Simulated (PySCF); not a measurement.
## Electronic structure of C2H2F2O2 (SMILES O=C(O)C(F)F) in real space

```xyz
8

O    -0.0413    1.2694   -1.1688
C     0.0675    0.2327   -0.5832
O     0.3969   -0.9310   -1.1357
C    -0.2260    0.0640    0.9100
F    -0.1980    1.2625    1.4992
F     0.6936   -0.7355    1.4787
H     0.5391   -0.7675   -2.0816
H    -1.2252   -0.3891    1.0525
```

Geometry: PBE0-D3(BJ)/def2-SVP.

The calculation used PBE0/pcSseg-1, SCF density, gas phase, non-relativistic in PySCF 2.14.0.

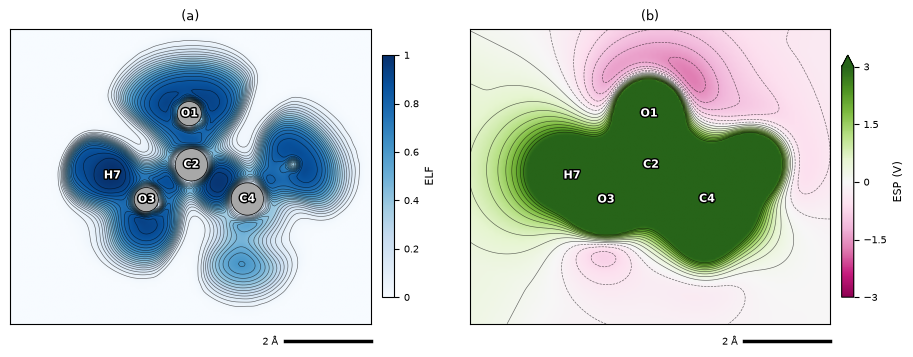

Figure 1. (a) electron localisation function; (b) electrostatic potential on the plane of atoms C2, O3 and H7. Grey discs cover the atomic cores in the ELF map.

Describe what can be read from this map.

Atoms in the plane: O, C and H. C–O (1.20 Å): the ELF peaks at about 0.85 between the atoms; a short, multiple covalent bond. C–C (1.53 Å): the ELF peaks at about 1 between the atoms, as expected for a covalent bond. O–H (0.97 Å): the ELF climbs to about 1 towards the hydrogen, as it does in any bond to H: a covalent bond by its length. C–O (1.33 Å): the ELF peaks at about 0.90 between the atoms; a shared but strongly polarised pair. The ELF also peaks beside O3, F5 and O1, away from the bonds: lone-pair regions. In this plane, outside the dense part of the molecule, the potential is most negative (−1.7 V) near O1.

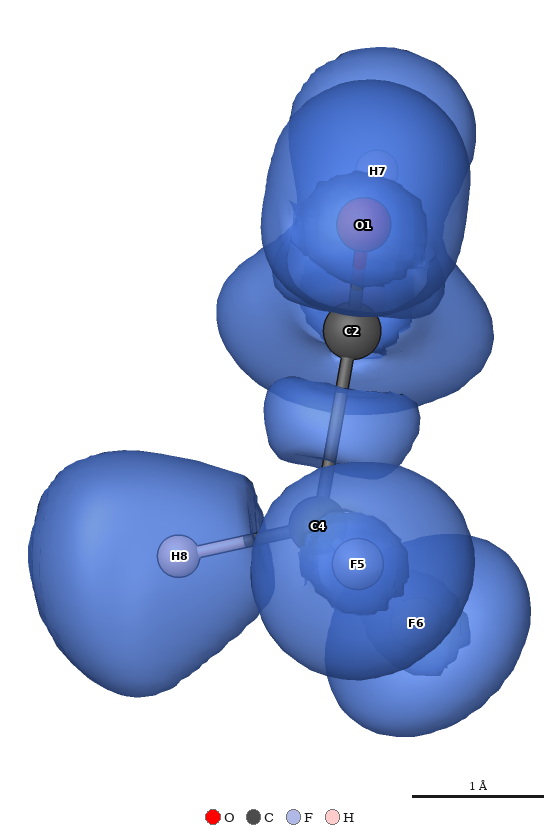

Figure 2. Isosurface of the electron localisation function at 0.75 (blue), seen at an oblique angle. Only the valence region is drawn (cores and ρ < 0.01 e/Å³ removed).

Where are the electrons localised?

The surface consists of one region between bonded C–C atoms (shared pairs), one region around a hydrogen nucleus, two regions on F in which the atom's valence shell and bonds are merged, one region on O in which the atom's valence shell and bonds are merged and one joined region spread over several atoms (H, O), in which their bonds and any lone pairs are merged. Profiles from the grid: C–F (1.34 Å): the ELF peaks at about 0.85 between the atoms: a polar covalent bond.

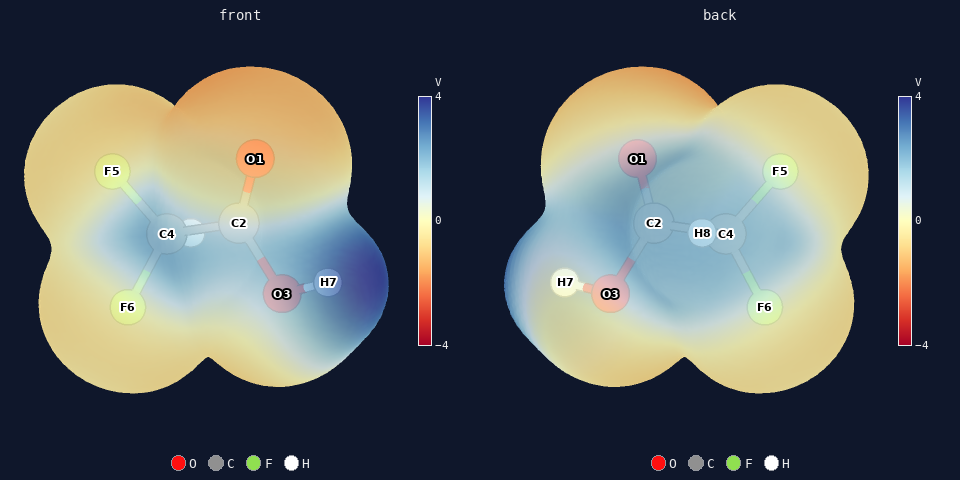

Figure 3. The electrostatic potential painted on the density surface at 0.004 e/bohr³, seen from the front and from behind; red is negative and blue positive.

Where is the surface potential most negative and most positive?

The most negative region (about −1.6 V) lies over O1, the most positive (about +3.9 V) over H7. O1 is a likely acceptor of a hydrogen bond.

The PBE0/pcSseg-1 NMR shielding run behind this (8 atoms in its input) took 8 s of wall time on one thread of Intel Xeon Platinum 8488C, with a peak memory of 0.56 GiB. The host was shared with other jobs.
